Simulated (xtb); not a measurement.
**Polarizability calculation of SiH₃BrO₂**

System: SiH₃BrO₂, SMILES O[SiH](O)Br.
Method: PTB (xtb 6.7.1 later snapshot).

The geometry comes from this level: PBE0-D4/def2-TZVP.

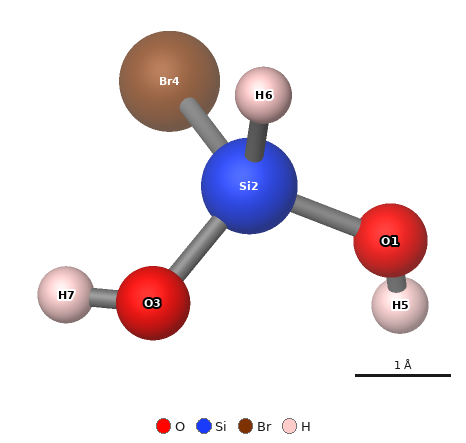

Fig. 1: The structure (ball-and-stick view, seen at a tilt; atoms are numbered from 1 in the order of the input). Bond lengths as drawn: Br–Si 2.23 Å, H–O 0.96 Å, H–Si 1.47 Å and O–Si 1.62 to 1.63 Å.

Input file (input.xyz):
```
7
start
O      0.103900     1.557700    -0.261800
Si     0.123700     0.058100     0.354300
O      0.760300    -0.978400    -0.731700
Br    -1.927700    -0.665500     0.845400
H     -0.311100     1.697600    -1.115000
H      0.886100     0.139000     1.607900
H      0.426000    -1.876500    -0.744900
```

File .CHRG:
```
0
```

File .UHF:
```
0
```

Machine: 1 thread of Arm Neoverse V2, 24 GiB of memory available, shared host.

Launched with:
```bash
xtb input.xyz --alpha --ptb > out.txt 2> xtb.err
```

What the program printed:
```
* xtb version 6.7.1
   ID    Z sym.   atoms
    1    8 O      1, 3
    2   14 Si     2
    3   35 Br     4
    4    1 H      5-7

           -------------------------------------------------
          |                Calculation Setup                |
           -------------------------------------------------

          program call               : xtb input.xyz --alpha --ptb
          coordinate file            : input.xyz
          omp threads                :                     1

           -------------------------------------------------
          |                      P T B                      |
           -------------------------------------------------

                              @@@ @

          ...................................................
          :                      SETUP                      :
          :.................................................:
          :  # atomic orbitals                  67          :
          :  # shells                           29          :
          :  # electrons                        26          :
          :  # open shells                       0          :
          :  max. iterations                     2          :
          :  Hamiltonian                       PTB          :
          :  PC potential                    false          :
          :  electronic temp.          300.0000000     K    :
          :  -> integral cutoff          0.2500000E+02      :
          :  verbosity level                     2          :
          ...................................................

          --- Calculation progress: ---
              1st iteration...
              2nd iteration...
          --- Two-step SCF done. ---

           -------------------------------------------------
          |                Property Printout                |
           -------------------------------------------------

    * Orbital Energies and Occupations

         #    Occupation            Energy/Eh            Energy/eV
      -------------------------------------------------------------
         1        2.0000           -1.1828218             -32.1862
         2        2.0000           -1.1144235             -30.3250
         3        2.0000           -0.9431179             -25.6635
         4        2.0000           -0.7373250             -20.0636
         5        2.0000           -0.6111725             -16.6308
         6        2.0000           -0.5802901             -15.7905
         7        2.0000           -0.5475787             -14.9004
         8        2.0000           -0.5151182             -14.0171
         9        2.0000           -0.5063355             -13.7781
        10        2.0000           -0.4763175             -12.9613
        11        2.0000           -0.4364895             -11.8775
        12        2.0000           -0.4098251             -11.1519
        13        2.0000           -0.3964272             -10.7873 (HOMO)
        14                          0.1168364               3.1793 (LUMO)
        15                          0.1304140               3.5487
        16                          0.1483254               4.0361
        17                          0.1894830               5.1561
        18                          0.2092009               5.6926
        19                          0.2799156               7.6169
        20                          0.2811435               7.6503
        21                          0.3007456               8.1837
        22                          0.3495271               9.5111
        23                          0.3791043              10.3160
        24                          0.4328196              11.7776
       ...                                ...                  ...
        67                        109.7893541            2987.5204
      -------------------------------------------------------------
                  HL-Gap            0.5132636 Eh           13.9666 eV
             Fermi-level            0.0000000 Eh            0.0000 eV

    * Atomic partial charges (q)     Shell populations (p)
    ------------------------------------------------------------------------------------
      #  sym   q                     1          2          3          4          5
    ------------------------------------------------------------------------------------
      1  O    -0.28798               1.08811    0.37509    3.47561    1.32138    0.02779
      2  Si    0.70728               0.57495    0.13861    1.46593    0.36206    0.75116
      3  O    -0.29819               1.08800    0.37666    3.47241    1.33389    0.02723
      4  Br   -0.14288               1.43958    0.41789    4.05326    1.18025    0.05191
      5  H     0.05127               0.54770    0.08661    0.31442
      6  H    -0.07390               0.77528    0.24160    0.05701
      7  H     0.04440               0.55177    0.08791    0.31592
    ------------------------------------------------------------------------------------
      total:   0.00000

Wiberg/Mayer (AO) data.
largest (>0.10) Wiberg bond orders for each atom

 ---------------------------------------------------------------------------
     #   Z sym  total        # sym  WBO       # sym  WBO       # sym  WBO
 ---------------------------------------------------------------------------
     1   8      2.130 --     5      1.051     2      1.027
     2  14      3.859 --     1      1.027     3      0.996     4      0.921
                             6      0.897
     3   8      2.112 --     7      1.059     2      0.996
     4  35      1.035 --     2      0.921
     5   1      1.115 --     1      1.051
     6   1      1.046 --     2      0.897
     7   1      1.119 --     3      1.059
 ---------------------------------------------------------------------------

Topologies differ in total number of bonds
Writing topology from bond orders to xtbtopo.mol

 --------------------------------------
    Molecular dipole moment (a.u.)
    X        Y        Z
 --------------------------------------
   -0.2769  -0.4750  -0.4444
 --------------------------------------
    Total dipole moment (a.u. / Debye):
    0.7070   1.7970

 --------------------------------------
    Molecular quadrupole tensor: (a.u.)
         X         Y         Z
    X   -2.3636
    Y   -2.7398    2.2471
    Z    8.5796   -3.7693    0.1165

 --------------------------------------
    Numerical polarizability tensor: (a.u.)
         X         Y         Z
    X   48.0370    4.1796   -2.6449
    Y    4.1796   40.7036   -1.2808
    Z   -2.6449   -1.2808   39.9712
 --------------------------------------
    Total isotropic dipole polarizability (a.u. / Å³):
   42.9039   6.3577

------------------------------------------------------------------------
------------------------------------------------------------------------
 total:
 *  cpu-time:     0 d,  0 h,  0 min,  0.017 sec
 * ratio c/w:     1.000 speedup
 SCF:
 *  cpu-time:     0 d,  0 h,  0 min,  0.016 sec
 * ratio c/w:     1.000 speedup
```

Standard error:
```
normal termination of xtb
```

Key numbers:

```json
{"quantity": "outcome", "value": "converged"}
{"quantity": "electrons treated", "value": "26"}
{"quantity": "HOMO", "value": "−10.79 eV"}
{"quantity": "LUMO", "value": "3.18 eV"}
{"quantity": "dipole moment", "value": "1.80 D"}
{"quantity": "peak memory", "value": "0.072 GiB"}
```
